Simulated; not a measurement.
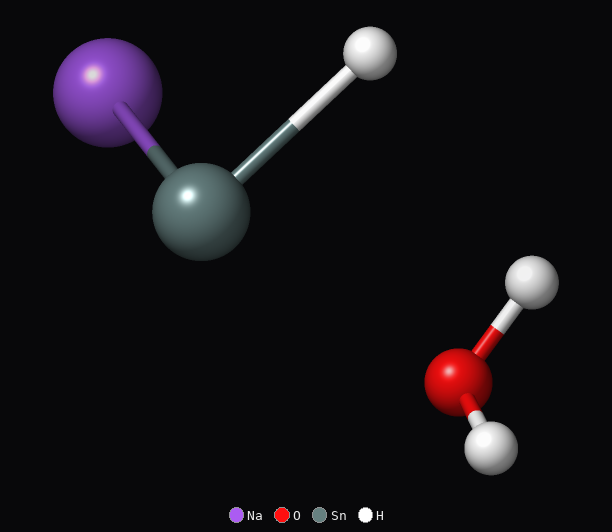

Computed geometry: PBE0-D4/def2-TZVP optimisation. No frequency run is at hand to confirm it as a minimum. Method: RKS PBE0-D4/def2-TZVPP, core potentials on Sn.

Computed properties:

The species is H₃NaOSn.
- HOMO energy (Kohn–Sham orbital): −3.78 eV
- LUMO energy (Kohn–Sham orbital): −1.36 eV
- HOMO–LUMO gap: 2.42 eV

Cost: a run of the PBE0-D4/def2-TZVPP calculation behind this (6 atoms in its input) took 2.5 s of wall time on 2 threads of Arm Neoverse V2. The host was shared, so the time is rough. The program was a development build.
